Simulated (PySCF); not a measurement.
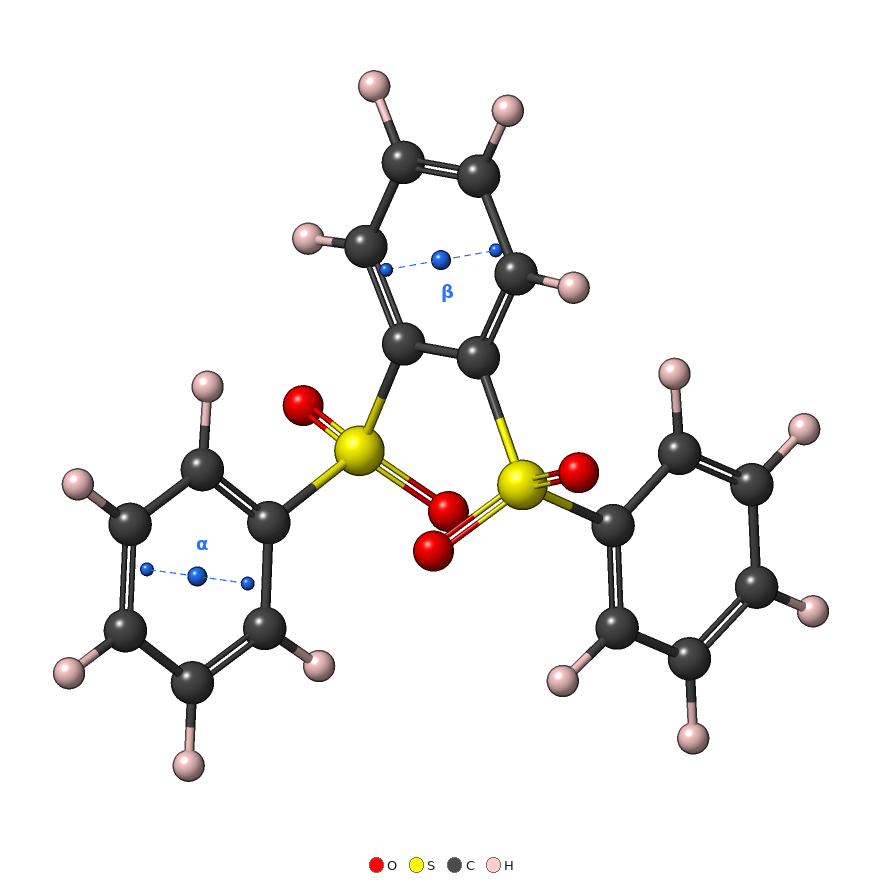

The small points mark where nucleus-independent chemical shifts (NICS) were computed: at the centre of each lettered ring and 1 Å above and below it. The geometry was computed by an optimisation with GFN2-xTB. No frequency run is at hand to confirm it as a minimum. Method: GIAO KT3/pcSseg-1 NMR shielding, non-relativistic, gas phase (PySCF 2.14.0).

Give NICS(0), NICS(1) and the out-of-plane component NICS(1)zz for each ring (means of the two sides).

```json
{"ring": "α", "members": "C6", "NICS(0)": "−9.4", "NICS(1)": "−10.8", "NICS(1)zz": "−27.5"}
{"ring": "β", "members": "C6", "NICS(0)": "−9.6", "NICS(1)": "−10.9", "NICS(1)zz": "−27.1"}
```

Values in ppm.

> What do the values say about the ring currents?

Ring α: diatropic, as in an aromatic ring. Ring β: diatropic, as in an aromatic ring. NICS is one index among several.

Time and hardware: a run of the KT3/pcSseg-1 NMR shielding calculation behind this (38 atoms in its input) took 87 s (wall time) on one thread of Intel Xeon Platinum 8375C, with a peak memory of 0.73 GiB. The host was shared with other jobs.
